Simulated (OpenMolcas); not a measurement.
# SiH3Cl: single-point calculation

System: SiH3Cl.
Method: RI-MP2/def2-TZVPP, RHF (OpenMolcas 26.06).

The geometry comes from this level: PBE0-D4/def2-TZVP.

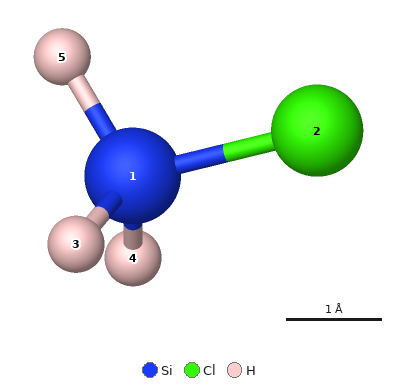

**Figure 1.** The structure (ball-and-stick view, seen at a tilt; atoms are numbered from 1 in the order of the input). Bond lengths as drawn: Cl–Si 2.05 Å and H–Si 1.48 Å.

Input file:
```
* ClH3Si RI-MP2

&GATEWAY
 BASLIB=$CurrDir
 COORD
 5
 angstrom
 Si      -0.112000       0.018600      -0.030900
 Cl       1.838300      -0.513500       0.329900
 H       -0.950900      -0.488300       1.079100
 H       -0.534700      -0.585700      -1.314900
 H       -0.190800       1.495400      -0.104700
 BASIS=def2-TZVPP
 GROUP=NoSym
 RICD

&SEWARD

&SCF
 PRORBITALS=1 1

&MBPT2
 FROZEN=10
```

Hardware: 1 thread of Arm Neoverse V1, 24 GiB of memory available, shared host.

Command:
```bash
export MOLCAS_MEM=1860
pymolcas job.inp > job.log
```

Output:
```
--- Start Module: gateway ---

                                              &GATEWAY

                       available to each process: 1.9 GB of memory, 1 thread

 Basis Set     1 Label: SI.DEF2-TZVPP
 Basis set is read from library:.
 basistype.tbl is not found

 Basis Set     2 Label: CL.DEF2-TZVPP
 Basis set is read from library:.
 basistype.tbl is not found

 Basis Set     3 Label: H.DEF2-TZVPP
 Basis set is read from library:.
 basistype.tbl is not found

++    Symmetry information:
      ---------------------

                    Character Table for C1

                             E
                    a        1  x, y, xy, Rz, z, xz, Ry, yz, Rx, I
--

++    Basis set information:
      ----------------------

      Basis set label: SI.DEF2-TZVPP.........

      Electronic valence basis set:
      ------------------
      Associated Effective Charge  14.000000 au
      Associated Actual Charge     14.000000 au
      Nuclear Model: Point charge

      Shell  nPrim  nBasis  Cartesian Spherical Contaminant
         s      14       5        X
         p       9       5        X
         d       3       3                 X
         f       1       1                 X

      Basis set label: CL.DEF2-TZVPP.........

      Electronic valence basis set:
      ------------------
      Associated Effective Charge  17.000000 au
      Associated Actual Charge     17.000000 au
      Nuclear Model: Point charge

      Shell  nPrim  nBasis  Cartesian Spherical Contaminant
         s      14       5        X
         p       9       5        X
         d       3       3                 X
         f       1       1                 X

      Basis set label: H.DEF2-TZVPP.........

      Electronic valence basis set:
      ------------------
      Associated Effective Charge   1.000000 au
      Associated Actual Charge      1.000000 au
      Nuclear Model: Point charge

      Shell  nPrim  nBasis  Cartesian Spherical Contaminant
         s       5       3        X
         p       2       2        X
         d       1       1                 X
--

++    Molecular structure info:
      -------------------------

                    ************************************************
                    **** Cartesian Coordinates / bohr, angstrom ****
                    ************************************************

     Center  Label                x              y              z                     x              y              z
        1      SI1             -0.211649       0.035149      -0.058393             -0.112000       0.018600      -0.030900
        2      CL2              3.473884      -0.970374       0.623421              1.838300      -0.513500       0.329900
        3      H3              -1.796941      -0.922753       2.039203             -0.950900      -0.488300       1.079100
        4      H4              -1.010437      -1.106813      -2.484801             -0.534700      -0.585700      -1.314900
        5      H5              -0.360560       2.825896      -0.197854             -0.190800       1.495400      -0.104700

                    ***************************************
                    *    InterNuclear Distances / bohr    *
                    ***************************************

               1 SI1           2 CL2           3 H3            4 H4            5 H5
    1 SI1      0.000000
    2 CL2      3.880605        0.000000
    3 H3       2.798327        5.457865        0.000000
    4 H4       2.798141        5.457910        4.595550        0.000000
    5 H5       2.798195        5.457941        4.595649        4.595505        0.000000

                    *******************************************
                    *    InterNuclear Distances / angstrom    *
                    *******************************************

               1 SI1           2 CL2           3 H3            4 H4            5 H5
    1 SI1      0.000000
    2 CL2      2.053528        0.000000
    3 H3       1.480811        2.888178        0.000000
    4 H4       1.480713        2.888202        2.431860        0.000000
    5 H5       1.480741        2.888218        2.431913        2.431836        0.000000

                    **************************************
                    *    Valence Bond Angles / degree    *
                    **************************************
                          Atom centers                 Phi
                      3 H3       1 SI1      4 H4       110.40
                      3 H3       1 SI1      5 H5       110.40
                      4 H4       1 SI1      5 H5       110.40
--

            Nuclear Potential Energy             86.33721820 au

--- Stop Module: gateway /rc=_RC_ALL_IS_WELL_ ---

--- Start Module: seward ---

                                              &SEWARD

                       available to each process: 1.9 GB of memory, 1 thread

               SEWARD will generate:
                  Multipole Moment integrals up to order  2
                  Kinetic Energy integrals
                  Nuclear Attraction integrals (point charge)
                  One-Electron Hamiltonian integrals
                  Velocity integrals
                  Orbital angular momentum around (  1.7033  -0.4873   0.2959 )
                  Velocity quadrupole around (  1.7033  -0.4873   0.2959 )
                  RI decomposed two-electron repulsion integrals stored Cholesky style
                   - acCD auxiliary basis
                   - CD Threshold:   1.00E-04

                   Integrals are discarded if absolute value <: 1.00E-14
                   Integral cutoff threshold is set to       <: 1.00E-16

            Nuclear Potential Energy             86.33721820 au

      Basis set specifications :
      Symmetry species         a
      Basis functions          126

--- Stop Module: seward /rc=_RC_ALL_IS_WELL_ ---
--- Module seward spent 1 second ---

--- Start Module: scf ---

                                                &SCF

                       available to each process: 1.9 GB of memory, 1 thread

++    Input section:
      --------------

      Header of the integral files:

      Cartesian coordinates in angstrom:
      -----------------------------------------------------
      No.  Label        X            Y            Z
      -----------------------------------------------------
       1   SI1       -0.11200000   0.01860000  -0.03090000
       2   CL2        1.83830000  -0.51350000   0.32990000
       3   H3        -0.95090000  -0.48830000   1.07910000
       4   H4        -0.53470000  -0.58570000  -1.31490000
       5   H5        -0.19080000   1.49540000  -0.10470000
      -----------------------------------------------------
      Nuclear repulsion energy =   86.33721820
--

++    Orbital specifications:
      -----------------------

      Symmetry species               1
                                     a
      Frozen orbitals                0
      Occupied orbitals             17
      Secondary orbitals           109
      Deleted orbitals               0
      Total number of orbitals     126
      Number of basis functions    126
--

      Molecular charge                           0.000

++    Optimization specifications:
      ----------------------------

      SCF Algorithm: LK-RI/DF
      LK screening threshold:                     4.50E-02
      Local-Exchange (LK) algorithm.
       - the density matrix is decomposed
      The actual AO density is used
      Number of density matrices in core                 5
      Maximum number of NDDO SCF iterations            400
      Maximum number of HF SCF iterations              400
      Threshold for SCF energy change             1.00E-09
      Threshold for density matrix                1.00E-04
      Threshold for Fock matrix                   1.50E-04
      Threshold for linear dependence             1.00E-09
      Threshold at which DIIS is turned on        1.50E-01
      Maximum depth in the DIIS procedure                5
      Maximum depth in the BFGS Hessian update          30
      Threshold at which QNR/C2DIIS is turned on  7.50E-02
      Threshold for Norm(delta) (QNR/C2DIIS)      1.00E-03
      All orbitals punched on: SCFORB
--

      Input vectors read from INPORB
      Orbital file label: *Guess orbitals

++ Convergence information
                                   SCF        iterations: Energy and convergence statistics

Iter     Tot. SCF        One-elec.       Two-elec.     Energy      Max Dij or  Max Fij      DNorm      TNorm      AccCon     Time
         Energy          Energy          Energy        Change      Delta Norm                                                in Sec.
   1  -750.012448740 -1206.131384949   369.781718012   0.00E+00    2.45E-01*   1.50E-01*    6.78E+00   2.08E+02   None         0.
   2  -750.222652515 -1210.763601742   374.203731032  -2.10E-01*   9.82E-02*   4.34E-02*    6.90E+00   2.09E+02   EDIIS        0.
   3  -750.243619277 -1209.804735876   373.223898403  -2.10E-02*   2.82E-02*   1.39E-02*    6.86E+00   2.09E+02   c2DIIS       0.
   4  -750.247794850 -1210.010782606   373.425769560  -4.18E-03*   9.56E-03*   3.77E-03*    6.87E+00   2.09E+02   QNRc2DIIS    0.
   5  -750.248001508 -1210.027282012   373.442062308  -2.07E-04*   5.84E-03*   1.38E-03*    6.87E+00   2.09E+02   QNRc2DIIS    0.
   6  -750.248035083 -1210.018609823   373.433356544  -3.36E-05*   3.98E-04    2.10E-04*    6.86E+00   2.09E+02   QNRc2DIIS    0.
   7  -750.248035578 -1210.021893178   373.436639404  -4.95E-07*   1.77E-04    3.14E-05     6.86E+00   2.09E+02   QNRc2DIIS    0.
   8  -750.248035620 -1210.022228312   373.436974496  -4.20E-08*   3.37E-05    8.60E-06     6.86E+00   2.09E+02   QNRc2DIIS    0.
   9  -750.248035621 -1210.021776837   373.436523020  -1.55E-09*   9.63E-06    2.74E-06     6.86E+00   2.09E+02   QNRc2DIIS    0.
  10  -750.248035622 -1210.021918501   373.436664684  -2.00E-10    1.96E-06    6.39E-07     6.86E+00   2.09E+02   QNRc2DIIS    0.

       Convergence after  10 Iterations
--

 *****************************************************************************************************************************
 *                                             SCF/KS-DFT Program, Final results                                             *
 *                                                       Final Results                                                       *
 *****************************************************************************************************************************

::    Total SCF energy                               -750.2480356217
      One-electron energy                           -1210.0219185013
      Two-electron energy                             373.4366646836
      Nuclear repulsion energy                         86.3372181961
      Kinetic energy (interpolated)                   750.2488888854
      Virial theorem                                    0.9999988627
      Total spin, S(S+1)                                0.0000000000
      Total spin, S                                     0.0000000000
      Max non-diagonal density matrix element           0.0000013519
      Max non-diagonal Fock matrix element              0.0000002109

      All orbitals with orbital energies smaller than  E(LUMO)+0.5 are printed

++    Molecular orbitals:
      -------------------

      Title: SCF orbitals

      Molecular orbitals for symmetry species 1: a

          Orbital            1         2         3         4         5         6         7         8         9        10
          Energy         -104.8272  -68.8188  -10.5570   -8.0237   -8.0227   -8.0227   -6.1651   -4.2721   -4.2711   -4.2711
          Occ. No.          2.0000    2.0000    2.0000    2.0000    2.0000    2.0000    2.0000    2.0000    2.0000    2.0000

          Orbital           11        12        13        14        15        16        17        18        19        20
          Energy           -1.0989   -0.7299   -0.5300   -0.5296   -0.5296   -0.4524   -0.4524    0.1119    0.1546    0.1546
          Occ. No.          2.0000    2.0000    2.0000    2.0000    2.0000    2.0000    2.0000    0.0000    0.0000    0.0000

          Orbital           21        22        23        24        25        26        27        28        29        30
          Energy            0.1647    0.2617    0.2617    0.3059    0.3173    0.3324    0.3324    0.3874    0.3874    0.4197
          Occ. No.          0.0000    0.0000    0.0000    0.0000    0.0000    0.0000    0.0000    0.0000    0.0000    0.0000

          Orbital           31        32        33        34        35
          Energy            0.5040    0.5421    0.5421    0.5797    0.5797
          Occ. No.          0.0000    0.0000    0.0000    0.0000    0.0000

--

++    Molecular charges:
      ------------------

      Mulliken charges per centre and basis function type
      ---------------------------------------------------

                SI1     CL2     H3      H4      H5
      1s       5.0688  5.9146  1.0713  1.0713  1.0713
      2px      2.4710  3.5735  0.0056  0.0025  0.0014
      2pz      2.7275  3.9023  0.0091  0.0116  0.0019
      2py      2.7168  3.8887  0.0033  0.0039  0.0147
      3d2+     0.1070  0.0139  0.0001  0.0001  0.0004
      3d1+     0.1067  0.0070  0.0003  0.0002  0.0000
      3d0      0.0733  0.0054  0.0002  0.0003  0.0001
      3d1-     0.0439  0.0007  0.0001  0.0002  0.0002
      3d2-     0.0562  0.0086  0.0001  0.0000  0.0001
      4f3+     0.0064  0.0006  0.0000  0.0000  0.0000
      4f2+     0.0042  0.0003  0.0000  0.0000  0.0000
      4f1+     0.0063  0.0004  0.0000  0.0000  0.0000
      4f0      0.0037  0.0002  0.0000  0.0000  0.0000
      4f1-     0.0054  0.0001  0.0000  0.0000  0.0000
      4f2-     0.0061  0.0001  0.0000  0.0000  0.0000
      4f3-     0.0099  0.0006  0.0000  0.0000  0.0000
      Total   13.4130 17.3170  1.0900  1.0900  1.0900

      N-E      0.5870 -0.3170 -0.0900 -0.0900 -0.0900

      Total electronic charge=   34.000000

      Total            charge=   -0.000000
--

++    Molecular properties:
      ---------------------

      Charge (e):
                      =   -0.0000
      Dipole Moment (debye):
      Origin of the operator (angstrom)=    0.9013   -0.2579    0.1566
                   X= -1.3536E+00               Y=  3.6941E-01               Z= -2.5062E-01           Total=  1.4253E+00
      Quadrupole Moment (debye*angstrom):
      Origin of the operator (angstrom)=    0.9013   -0.2579    0.1566
                  XX= -2.7318E+01              XY= -2.2717E-01              XZ=  1.5426E-01              YY= -2.8088E+01
                  YZ= -4.2019E-02              ZZ= -2.8121E+01
      In traceless form (debye*angstrom)
                  XX=  7.8670E-01              XY= -3.4076E-01              XZ=  2.3139E-01              YY= -3.6821E-01
                  YZ= -6.3029E-02              ZZ= -4.1849E-01
--

--- Stop Module: scf /rc=_RC_ALL_IS_WELL_ ---
--- Module scf spent 3 seconds ---

--- Start Module: mbpt2 ---

                                               &MBPT2

                       available to each process: 1.9 GB of memory, 1 thread

WARNING!
Default frozen orbitals as non valence orbitals is overwritten by user input.
Default values:   7

      Cartesian coordinates in angstrom:
      -----------------------------------------------------
      No.  Label        X            Y            Z
      -----------------------------------------------------
       1   SI1       -0.11200000   0.01860000  -0.03090000
       2   CL2        1.83830000  -0.51350000   0.32990000
       3   H3        -0.95090000  -0.48830000   1.07910000
       4   H4        -0.53470000  -0.58570000  -1.31490000
       5   H5        -0.19080000   1.49540000  -0.10470000
      -----------------------------------------------------
      Nuclear repulsion energy =   86.33721820

      Contents of RUNFILE file:
      -------------------------

      Symmetry species                           1
                                                 a
      Number of basis functions                126
      Frozen occupied orbitals                  10
      Active occupied orbitals                   7
      Active external orbitals                 109
      Deleted external orbitals                  0

      Reference numbers of frozen occupied orbitals according to the original input sequence
      symmetry species 1                        1  2  3  4  5  6  7  8  9 10

      Energies of the active occupied orbitals

      symmetry species 1                    -1.098863     -0.729852     -0.530035     -0.529640     -0.529630
                                            -0.452443     -0.452435

      Energies of the active external orbitals

      symmetry species 1                     0.111922      0.154553      0.154563      0.164667      0.261702
                                             0.261704      0.305879      0.317267      0.332385      0.332389
                                             0.387377      0.387383      0.419743      0.503967      0.542113
                                             0.542124      0.579693      0.579702      0.712816      0.735087
                                             0.735092      0.764523      0.802504      0.802509      0.830205
                                             0.965007      0.965023      1.017000      1.090700      1.090705
                                             1.154902      1.154913      1.172166      1.302119      1.302147
                                             1.308797      1.415768      1.455143      1.455164      1.523963
                                             1.550996      1.551029      1.568625      1.599181      1.599198
                                             1.636616      1.828340      1.845533      1.845560      2.107943
                                             2.107944      2.199980      2.199981      2.254064      2.413238
                                             2.413555      2.485625      2.485626      2.566067      2.566070
                                             2.629153      2.732822      2.732826      2.891752      3.062816
                                             3.062825      3.180472      3.426846      3.501834      3.501837
                                             3.635960      3.635975      3.636186      3.774538      3.774572
                                             3.855305      3.931977      3.932047      3.985787      4.040626
                                             4.121760      4.121820      4.237305      4.253666      4.253702
                                             4.296134      4.404956      4.404979      4.744070      4.866044
                                             4.866141      5.005713      5.005725      5.529513      5.629450
                                             5.629535      6.906702      7.279796      7.279868      8.671470
                                             8.671471      8.770013      8.770016      8.795530     11.511862
                                            11.511866     11.820080     12.681808     25.649575

      ********************************************************************************************************
      *                                               Results                                                *
      ********************************************************************************************************

       SCF energy                           =     -750.2480356217 a.u.
       Second-order correlation energy      =       -0.3205390385 a.u.
       ( Opposite-Spin contribution         =       -0.2552914460 )

       Total energy                         =     -750.5685746601 a.u.

       Reference weight ( Cref**2 )         =        0.89170

::    Total MBPT2 energy                             -750.5685746601

       Zeroth-order energy (E0)             =     -376.8113709381 a.u.

       Shanks-type energy S1(E)             =     -750.5688500309 a.u.

--- Stop Module: mbpt2 /rc=_RC_ALL_IS_WELL_ ---

.##################.
.# Happy landing! #.
.##################.

    Timing: Wall=6.36 User=5.89 System=0.46
```

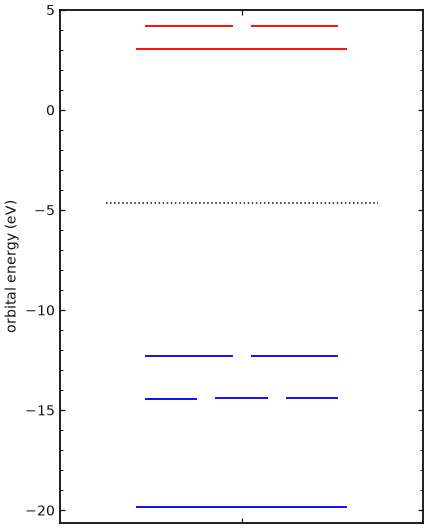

**Figure 2.** Orbital energies near the frontier (SCF reference); the dotted line parts filled from empty levels, and levels within 0.02 eV of each other stand side by side. Highest filled −12.31 eV, lowest empty 3.05 eV, 15.36 eV apart.

Key numbers:

| quantity | value |
| --- | --- |
| outcome | converged |
| total energy | −750.568575 hartree |
| SCF energy | −750.248036 hartree |
| MP2 energy | −750.568575 hartree |
| correlation energy | −0.320539 hartree |
| basis functions | 126 |
| HOMO of the SCF reference | −12.31 eV |
| LUMO of the SCF reference | 3.05 eV |
| wall time | 6.6 s |
| peak memory | 0.094 GiB |
